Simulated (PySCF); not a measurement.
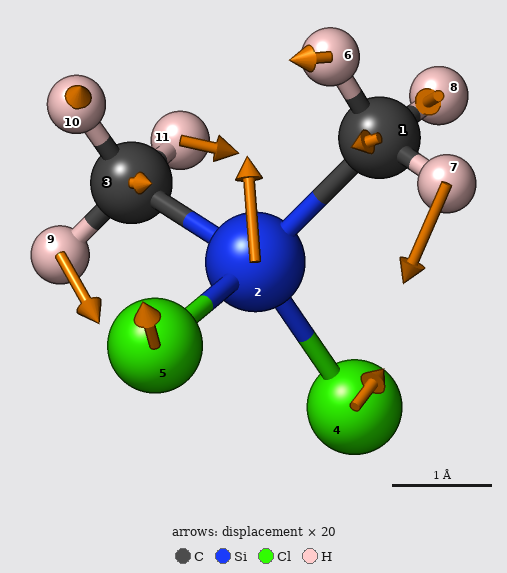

This is a relaxation of C₂H₆Cl₂Si. The starting structure is drawn; orange arrows show the displacements, magnified 20 times. The two geometries are superimposed by the best rigid fit.

The picture is a ball-and-stick view, seen from a free direction.

The start comes from GFN2-xTB.

Theory: PBE0-D3(BJ)/def2-SVP geometry optimisation, gas phase (PySCF 2.14.0, density-fitted response routines). 

**What did the optimiser do to the structure, and how much energy did it gain?**

The atom that moves furthest after the best rigid fit is H7 (0.057 Å). By element the largest moves are H 0.057 Å, Si 0.055 Å, Cl 0.032 Å, C 0.018 Å. Near-neighbour distances that change, for instance: C1–Si2 1.902 → 1.857 Å, Si2–Cl4 2.033 → 2.072 Å, C1–H6 1.086 → 1.101 Å. Among the angles between lasting bonds that change: C1–Si2–C3 112.4° → 114.8°. After 6 geometry steps the energy has fallen by 2.19 kcal/mol. The largest force component goes from 1.8 to 0.0094 eV/Å. The forces were under the threshold at step 3 (counted from 0), but the run went on from there.

Cost: the PBE0-D3(BJ)/def2-SVP geometry optimisation behind this (11 atoms in its input) took 20 s of wall time on one thread (processor not recorded).
